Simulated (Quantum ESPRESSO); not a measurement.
# Infrared spectrum of CsH from first principles

CsH in the hexagonal space group P6₃/mmc, a = 4.280 Å and c = 7.678 Å. The modes were computed with PBEsol in Quantum ESPRESSO (a plane-wave cutoff of 980 eV and 6 × 6 × 4 k-points), at the computed lattice constants. Each line is drawn with a width of 12 cm⁻¹, chosen for the plot; the lines are those of transverse modes, and the longitudinal ones of polar modes lie higher.

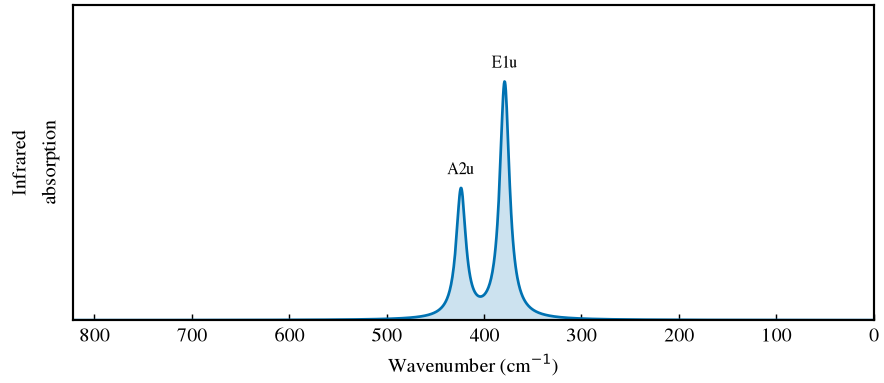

Of the 12 modes at the zone centre three are acoustic. The other 9 lie at six frequencies. The strongest infrared line is the E1u one at 378.8 cm⁻¹.

This is a hypothetical crystal: its structure was drawn up for calculations, not measured.

Wall times in the study that this comes from, which may hold more runs than are used here (PBEsol, CsH, 4 atoms, k-mesh 6×6×4, cutoff 72 Ry), on shared hosts:

| program | run | hardware | wall time |
| --- | --- | --- | --- |
| Quantum ESPRESSO's pw.x | SCF | 4 MPI ranks of Arm Neoverse V2 | 15 s |
| Quantum ESPRESSO's ph.x | phonons by linear response | 4 MPI ranks of Arm Neoverse V2 | 4.2 min |
| Quantum ESPRESSO's dynmat.x | zone-centre modes, IR and Raman | 1 thread of Arm Neoverse V2 | 0.47 s |

Each time is that of one step. Some steps read the files of earlier runs, which need not all be listed here.

[This study's Quantum ESPRESSO runs used version 7.5.]
